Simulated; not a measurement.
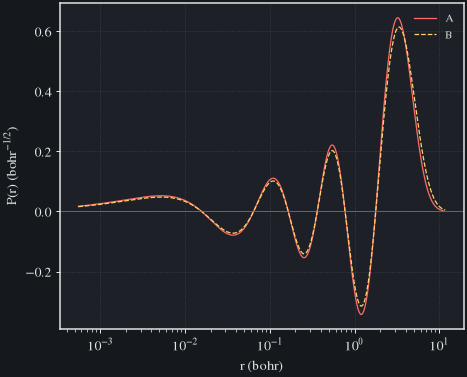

Two charge states of protactinium were computed: Pa²⁺ in [Rn] 5f2 7s1 (5f: 1 up, 1 down, 7s: 1 up, 0 down); Pa⁺ in [Rn] 5f2 7s2 (both spins equally filled). The calculation used the in-house radial solver at this level: scalar-relativistic Kohn-Sham, LDA (Slater exchange, Perdew-Wang correlation), spin-polarised, spherical densities, finite nucleus.

The plot shows P(r) = r R(r) of the 7s up orbital in both runs (large components where relativistic).

Question: Which curve belongs to which run?

Answer: A is Pa²⁺ in [Rn] 5f2 7s1 (5f: 1 up, 1 down, 7s: 1 up, 0 down) (⟨r⟩ = 3.51 bohr, eigenvalue −16.0 eV); B is Pa⁺ in [Rn] 5f2 7s2 (both spins equally filled) (⟨r⟩ = 3.73 bohr, eigenvalue −9.96 eV). Fewer electrons screen less, so the orbital shrinks.

Cost: of two timed runs behind this, the shorter took 0.36 s of wall time and the longer 0.37 s, on one thread (processor not recorded).
